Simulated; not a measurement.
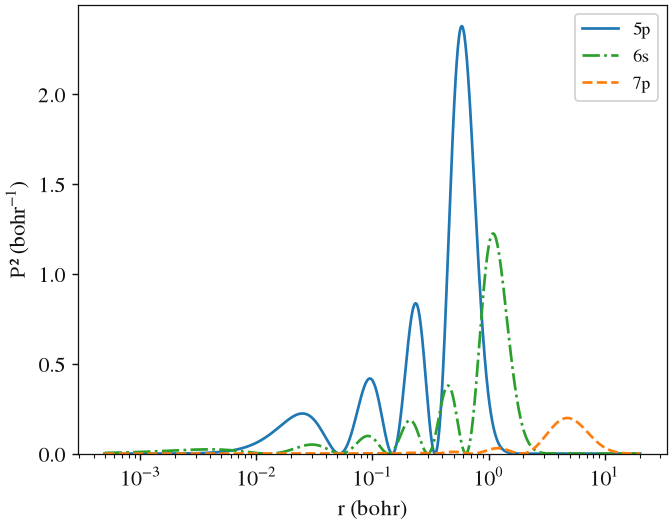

A free No atom in the configuration [Xe] 4f14 5d10 5f14 6s1.75 6p6 7s2 7p0.25. All numbers are computed, not measured: scalar-relativistic Kohn-Sham, LDA (Slater exchange, Perdew-Wang correlation), spin-unpolarised, spherical densities, finite nucleus (the in-house radial solver).

The plot shows the radial probability densities P² of 7p, 5p and 6s.

Question: Describe it and give its main numbers.

Answer: 5p: outer maximum at 0.588 bohr, ⟨r⟩ = 0.621 bohr, 3 nodes, eigenvalue −304.3 eV; 6s: outer maximum at 1.09 bohr, ⟨r⟩ = 1.20 bohr, 5 nodes, eigenvalue −65.8 eV; 7p: outer maximum at 4.78 bohr, ⟨r⟩ = 5.97 bohr, 5 nodes, eigenvalue −1.20 eV.

The run behind this took 0.22 s on one thread (processor not recorded).
